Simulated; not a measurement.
# One crystal, many levels of theory: Ge3H (hydrogen-terminated (001) film, symmetric dihydride, 12 layers), part 2 of 2

Aim: the gap of Ge3H (hydrogen-terminated (001) film, symmetric dihydride, 12 layers) at several levels of theory on one structure, with the time that each takes.

Density functionals, hybrids and G0W0, plane waves, PAW. Known limits of the many-body steps: finite bands, screening cutoff and k mesh; no spin-orbit coupling in G0W0.

So far. Step 4 (HSE06 on the 6×6×1 mesh): Over mesh and listed points the gap is 1.426 eV, from k = Γ to k = (0.000, 0.500, 0.000). The least direct gap found is 1.432 eV, at k = Γ. HSE06 against PBEsol: 1.426 − 0.663 = +0.763 eV. Mesh, set of files and cutoff are the same, but the conduction bottom lies at another k point, so this need not be the shift of one pair of states. The program's warnings for this run: metallic iterate.

In doubt: masses and optical values from hybrid runs of this build are listed as unsure, which bears on the screening that GW takes from such a start.

## 6. G0W0@HSE06, 4×4×1 mesh, 635 empty bands, screening to 45 eV, PAW set soft_1 files

This step: G0W0 on HSE06, plane waves, PAW; PAW set soft_1.

Input file input.yaml:

```yaml
crystal:
  lattice:
    - [4.000810168, 0.0, 0.0]
    - [0.0, 4.000810168, 0.0]
    - [0.0, 0.0, 57.9]
  atoms:
    - { symbol: Ge, position: [0.0, 0.0, 0.366173649] }
    - { symbol: Ge, position: [1.0, 0.5, 0.3900647098] }
    - { symbol: Ge, position: [0.5, 0.5, 0.4144551672] }
    - { symbol: Ge, position: [0.5, 1.0, 0.4388543151] }
    - { symbol: Ge, position: [0.0, 0.0, 0.4633043648] }
    - { symbol: Ge, position: [1.0, 0.5, 0.4877660113] }
    - { symbol: Ge, position: [0.5, 0.5, 0.5122339887] }
    - { symbol: Ge, position: [0.5, 1.0, 0.5366956352] }
    - { symbol: Ge, position: [0.0, 0.0, 0.5611456849] }
    - { symbol: Ge, position: [1.0, 0.5, 0.5855448328] }
    - { symbol: Ge, position: [0.5, 0.5, 0.6099352902] }
    - { symbol: Ge, position: [0.5, 1.0, 0.633826351] }
    - { symbol: H, position: [0.3048298095, 1.0, 0.3500164872] }
    - { symbol: H, position: [0.6951701905, 1.0, 0.3500164872] }
    - { symbol: H, position: [0.1951701905, 1.0, 0.6499835128] }
    - { symbol: H, position: [0.8048298095, 0.0, 0.6499835128] }
  periodic: [true, true, false]
kpoints:
  mp_grid: { grid: [4, 4, 1] }
hamiltonian:
  xc: hse06
  pseudopotentials: { kind: paw, paw: { folder: soft_1 } }
scf:
  occupations: { method: fixed }
gw:
  n_empty_bands: 635
  ecut_chi: 45
  qp_bands: [v4, c4]
  qp_kpoints: band_edges
  screening: { model: contour_deformation }
```

Run with:

```console
> dft run input.yaml --threads 3 --pin off --max-ram 92160MiB --backend cuda --events-out ev --progress --plain --runs-dir out --devices 1 --max-vram 13GiB
```

Numbers of over 12 decimals in the logs are rounded to 6 here.

What it wrote:

```text
GPUs: using 1 of 1 available (devices: 1).
[...]
GPU FFT provider: cuFFT
GPU libraries: cuBLAS 13.8.2, cuFFT 12.4.0, cuSOLVER 12.3.4
Crystal: 16 atoms, lattice volume = 926.775 Å³
Basis set: ecut = 420 eV, 18137 PW (Γ)
Bands: 104, of which v1, the nominal top of the filled ones, is band 86 counted from 1 (85 counted from 0)
Symmetry: 8 space group operations
[...]
k-points: 9 of 16
[...]
0    89     -3.1382   -10.2730    -3.1351   -13.8011  0.7828    -2.7420    -2.7451  root
     0    90     -2.9070    -7.2223    -3.3723   -10.7551  0.7799    -2.7460    -2.7465  root
[...]
8    87     -2.8281    -7.1080    -3.3216   -10.4974  0.7848    -2.7603    -2.7604  root
     8    88     -2.8281    -7.1080    -3.3216   -10.4974  0.7848    -2.7603    -2.7604  root
     8    89     -2.7393    -7.1890    -3.3461   -10.6001  0.7850    -2.6742    -2.6743  root
     8    90     -2.7393    -7.1890    -3.3461   -10.6001  0.7850    -2.6742    -2.6743  root
[key lines of the parts left out:]
Free energy (F): -51612.366978 eV
Fermi energy:    -4.714337 eV
```

Wall time 7.3 min (1 × NVIDIA H100 80GB HBM3 (shared by 6 runs) with 3 threads of AMD EPYC 7R13 (Zen 3), shared host); peak memory 5.6 GiB.

This step gave:

```yaml
bands_summed: 721
plane_waves_in_the_screening_matrix: 587
g0w0_gap_over_the_corrected_points: 1.392 eV
k_of_the_valence_top: 0, 0, 0
k_of_the_conduction_bottom: 0, 0, 0
starting_gap_on_the_mesh: 1.456 eV
z_at_the_valence_top: 0.7792
z_at_the_conduction_bottom: 0.7834
least_direct_g0w0_gap_over_the_corrected_points: 1.392 eV
```

Over 6 of 9 irreducible mesh points the G0W0 gap is 1.392 eV, direct, at k = Γ. The HSE06 gap of this run on the mesh is 1.456 eV. Other states bound it: the two that bound the G0W0 gap lie 1.518 eV apart in HSE06, so state for state the correction is 1.392 − 1.518 = −0.126 eV, while gap against gap it is 1.392 − 1.456 = −0.064 eV. G0W0@HSE06 against G0W0@PBEsol with 638 bands (a further run, in the table below): 1.392 − 0.964 = +0.428 eV. The runs also differ in empty bands (552 and 635) and screening cutoff (eV) (41 and 45), so how much of this comes from the start alone is not known. The program's warnings for this run: metallic iterate.

## 7. Gap and time by level

Each gap is the least one over the points named; times are wall times on shared hosts, not benchmarks. A G0W0 time includes the run's own self-consistent start. Runs with listed points see these and the mesh alone, so an edge that moves elsewhere is missed. Rows marked * are further runs, not shown as steps, whose inputs differ from the G0W0 step on the same start in the columns given; solver thresholds can differ too. Symmetry makes (0.000, 0.500, 0.000) and (0.000, -0.500, 0.000) one point.

```
       level   mesh       files, cutoff  bands summed, screening                          points  gap (eV)  valence top       conduction bottom  least direct gap (eV)     time
      PBEsol  6×6×1  soft_1 PAW, 420 eV                        -                   mesh and path     0.663            Γ                       Γ                  0.663     19 s
  PBEsol+SOC  6×6×1  soft_1 PAW, 420 eV                        -          mesh and listed points     0.584            Γ                       Γ                  0.584     18 s
       HSE06  6×6×1  soft_1 PAW, 420 eV                        -          mesh and listed points     1.426            Γ   (0.000, 0.500, 0.000)                  1.432  3.9 min
G0W0@PBEsol*  4×4×1  soft_1 PAW, 420 eV               638, 41 eV  6 of 9 irreducible mesh points     0.964            Γ                       Γ                  0.964     59 s
 G0W0@PBEsol  4×4×1  soft_1 PAW, 420 eV              1452, 75 eV  6 of 9 irreducible mesh points     1.097            Γ  (0.000, -0.500, 0.000)                  1.122  2.2 min
  G0W0@HSE06  4×4×1  soft_1 PAW, 420 eV               721, 45 eV  6 of 9 irreducible mesh points     1.392            Γ                       Γ                  1.392  7.3 min
```

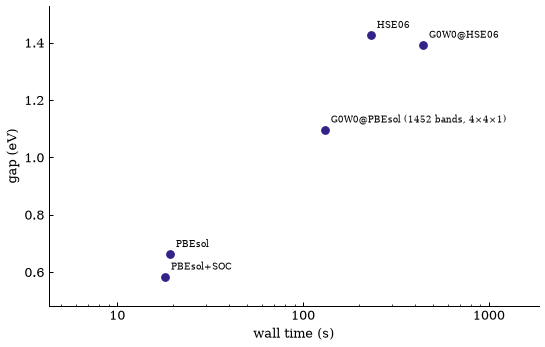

Gap against wall time for the runs shown as steps.

## 8. Results

```json
{"PBEsol, over mesh and path": "0.663 eV", "PBEsol+SOC, over mesh and listed points": "0.584 eV", "HSE06, over mesh and listed points": "1.426 eV", "G0W0@PBEsol (1452 bands, 4×4×1), over 6 of 9 irreducible mesh points": "1.097 eV", "G0W0@HSE06, over 6 of 9 irreducible mesh points": "1.392 eV", "known limits": "finite bands, screening cutoff and k mesh; no spin-orbit coupling in G0W0"}
```

What this shows: The rows run from 0.584 eV (PBEsol+SOC) to 1.426 eV (HSE06). They differ in mesh, bands and screening cutoff of G0W0 and the points over which the gap was sought as well as in level, so only pairs that share these are like for like. PBEsol+SOC against PBEsol: 0.584 − 0.663 = −0.079 eV, with the same mesh, set of files (read in its fully relativistic form for the spin-orbit run) and cutoff, and both edges at the same k points. The spin-orbit run sees mesh and listed points alone, so its gap is an upper bound: the coupling can move an edge off these points, and the change over the zone, its sign included where it is small, is not known. G0W0@PBEsol (1452 bands, 4×4×1) moves the gap of its own start on the mesh by 1.097 − 0.655 = +0.442 eV, with other states at the edges (they lie 0.714 eV apart at the start). Both edges that PBEsol shows over mesh and path lie at k points where levels were corrected. G0W0 has the conduction bottom at another k point than that. Levels at other points were not corrected, so a lower G0W0 gap elsewhere in the zone is not ruled out. G0W0@HSE06 moves the gap of its own start on the mesh by 1.392 − 1.456 = −0.064 eV, with other states at the edges (they lie 1.518 eV apart at the start). Both edges that HSE06 shows over mesh and listed points lie at k points where levels were corrected. G0W0 has the conduction bottom at another k point than that. Levels at other points were not corrected, so a lower G0W0 gap elsewhere in the zone is not ruled out. What spin-orbit coupling does to the G0W0 levels was not computed, so no sum with the G0W0 gap is formed. For G0W0@PBEsol: from 638 bands and 41 eV to 1452 bands and 75 eV the gap moves by 1.097 − 0.964 = +0.133 eV; bands and screening cutoff rise together, so their parts are not told apart. The states that bound the gap change along the series, so no limit is drawn and it is not known. The other G0W0 rows are shown at one basis each (721 bands), so their distance from the limit is not known here. For G0W0@PBEsol (1452 bands, 4×4×1): the program's warnings for this run: eigensolver not converged; metallic iterate. For G0W0@HSE06: the program's warnings for this run: metallic iterate. For the further run with 638 bands on the 4×4×1 mesh, the program warns: metallic iterate. The G0W0 runs are scalar-relativistic. No pair of G0W0 runs that differ in the mesh alone is shown (4×4×1 is a supercell whose nearest images lie 16 Å apart), so the error from the mesh is not known here. G0W0 is shown with one set of atomic data (soft_1 PAW), so the error from the files is not known here.

[Paths, hosts, dates, memory and timing lines, banners, echoed tables and standing remarks are left out of the program output.]

[Logs are printed without paths, hosts, clocks, repeated set-up lines and the standing remarks that a program may print on its own settings, such as how far it seeks lower states.]

[Runs of the session that timed out or met a known fault of the program may be left out.]

[Cells called generated may have been cut or substituted from an entry of the Crystallography Open Database or the Materials Project.]

[Hosts, paths, dates, database ids (printed as entryN), source tags and the programs' standing remarks are cut or masked in the printed files.]
